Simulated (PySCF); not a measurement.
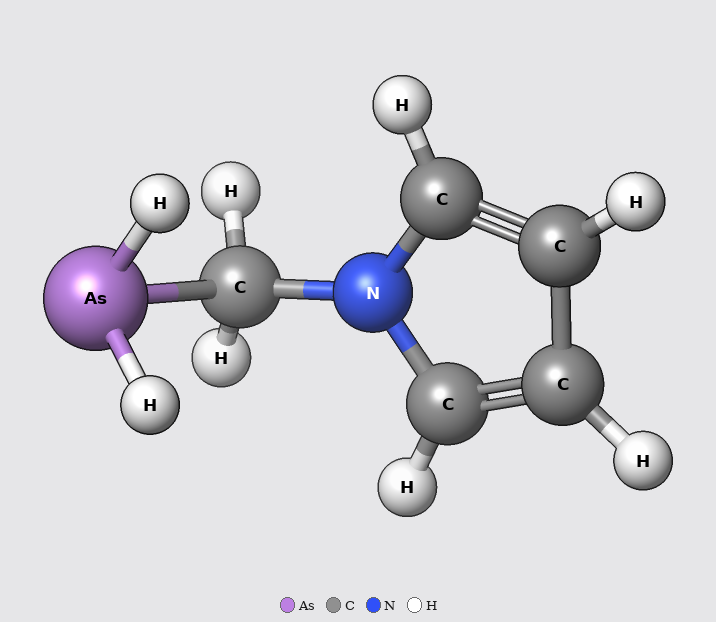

Geometry: a frame of a GFN2-xTB molecular-dynamics simulation, not a minimum. Method: PBE0/pcSseg-1, gas phase (PySCF 2.14.0).

> What is the dipole moment?

1.30 D.

> Estimate the HOMO energy (Kohn–Sham orbital).

−6.27 eV.

> Give the LUMO energy (Kohn–Sham orbital) at this level.

0.29 eV.

Timing: the PBE0/pcSseg-1 NMR shielding run behind this (15 atoms in its input) needed 75 s on one thread (processor not recorded).
